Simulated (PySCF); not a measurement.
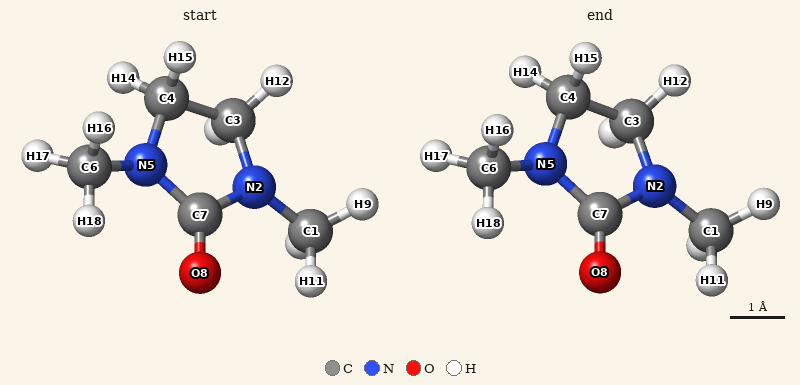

The structure of C$_{5}$H$_{10}$N$_{2}$O before (left) and after (right) a relaxation, at one scale.

A ball-and-stick model, seen at a tilt.

The start comes from GFN2-xTB.

The calculation used PySCF 2.14.0, density-fitted response routines, PBE0-D3(BJ)/def2-SVP geometry optimisation, gas phase. 

### Summarise the run.

An H atom moves most after the best rigid fit: 0.14 Å. By element the largest moves are H 0.14 Å, C 0.05 Å, N 0.02 Å, O 0.01 Å. Among the contacts that change: C–N 1.371 → 1.381 Å, C–H 1.100 → 1.109 Å, C–N 1.435 → 1.431 Å. After 3 geometry steps the energy has fallen by 0.93 kcal/mol. The largest force component goes from 0.59 to 0.012 eV/Å. The run took about 50 core-seconds on a shared host.
